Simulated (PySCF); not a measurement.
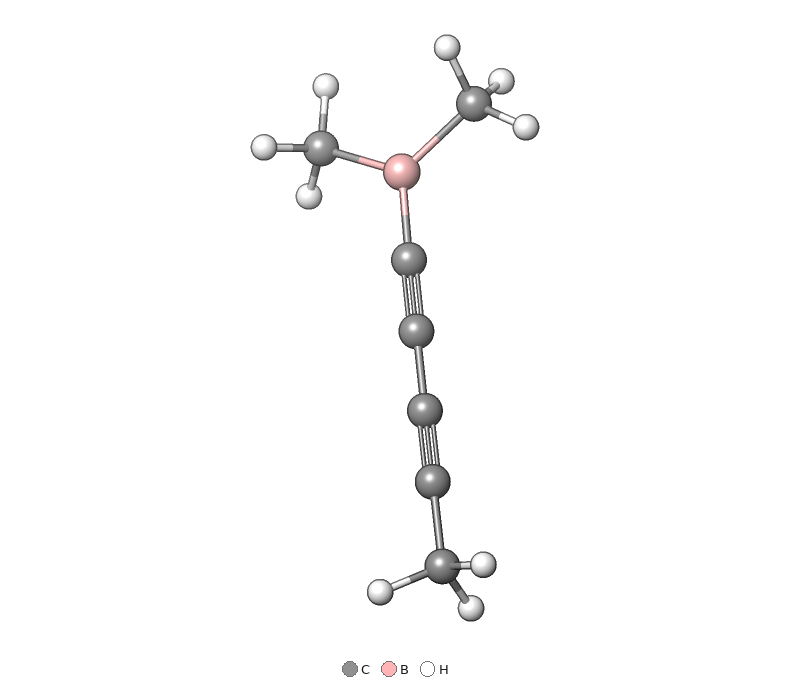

Computed geometry: GFN2-xTB optimisation. No frequency run is at hand to confirm it as a minimum. Method: B3LYP/def2-SVPD, gas phase (PySCF 2.14.0). Excitations: vertical, linear response.

### What is the HOMO–LUMO gap?

4.63 eV.

### Give the dipole moment at this level.

1.89 D.

### What is the brightest of the 8 lowest singlets?

6.28 eV.

### Estimate the lowest vertical singlet excitation.

3.34 eV.

The geometry is semi-empirical. Around B such bond lengths and angles can be off by a tenth of an ångström or more and by several degrees, and values that hang on the shape move with them.

The TDDFT B3LYP/def2-SVPD run behind this (17 atoms in its input) took 70 s of wall time on one thread (processor not recorded).
